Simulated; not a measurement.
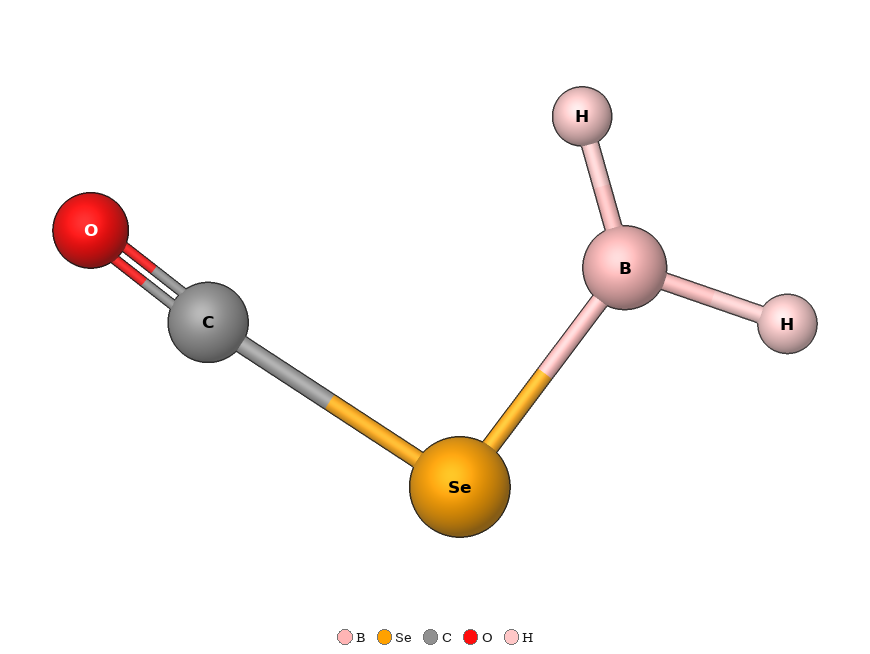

The picture comes from a calculation with the program.

Orthographic view. Distant atoms are faded towards the background colour. The species has charge +1 and is a spin singlet. Geometry: atoms displaced at random (about 0.13 Å) from a stationary point of GFN2-xTB.

Give the standard InChI.

Answer. InChI=1S/CH2BOSe/c2-4-1-3/h2H2/q+1

Time and hardware: the CCSD(T)/def2-TZVPP run behind this (6 atoms in its input) took 3.3 min (wall time) on 4 threads (processor not recorded). The program was a development build.
